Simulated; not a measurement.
# NbC/ScN/NbC, plane by plane

A film of ScN between NbC on both sides, with empty space beyond the electrodes. The picture shows the structure after relaxing the atoms with PBE.

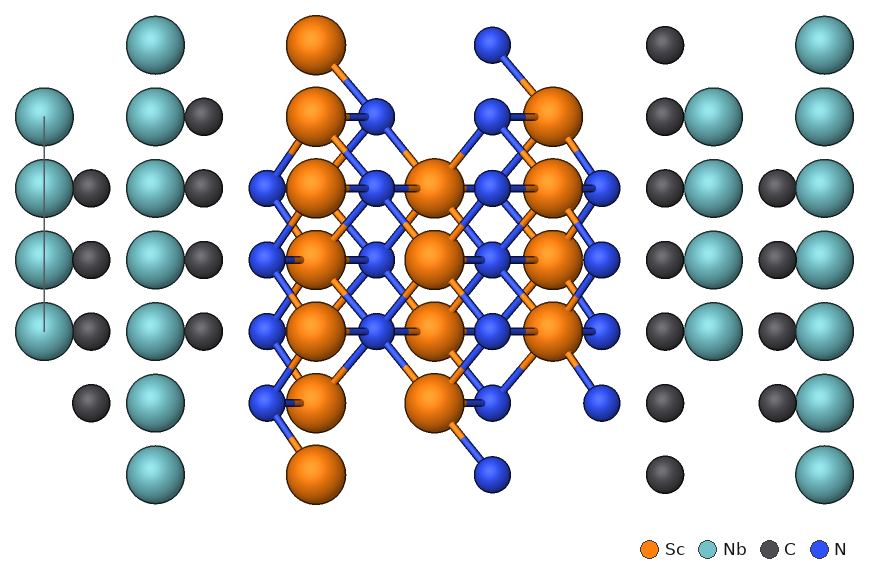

ScN has the rock-salt structure here. Left to right the picture shows four planes of NbC, seven planes that each hold Sc or N, and four planes of NbC. From its first to its last plane the ScN film measures 7.44 Å. On both sides the electrode's nearest plane stands 1.40 Å away. To share one net in the plane, the materials are stretched (+) or compressed (−) along the interface: ScN by −0.4 %.

| plane | atoms | distance to the next (Å) |
| --- | --- | --- |
| 1 | 1 Nb | 1.04 |
| 2 | 1 C | 1.43 |
| 3 | 1 Nb | 1.08 |
| 4 | 1 C | 1.40 |
| 5 | 1 N | 1.09 |
| 6 | 1 Sc | 1.35 |
| 7 | 1 N | 1.29 |
| 8 | 1 Sc | 1.29 |
| 9 | 1 N | 1.35 |
| 10 | 1 Sc | 1.09 |
| 11 | 1 N | 1.40 |
| 12 | 1 C | 1.08 |
| 13 | 1 Nb | 1.43 |
| 14 | 1 C | 1.04 |
| 15 | 1 Nb |  |

Measured cost: 38 s on 4 threads of Arm Neoverse V1, shared host (relaxation of atoms, PBE, Sc3Nb4C4N4, 15 atoms, k-mesh 8×8×1, cutoff 420 eV).
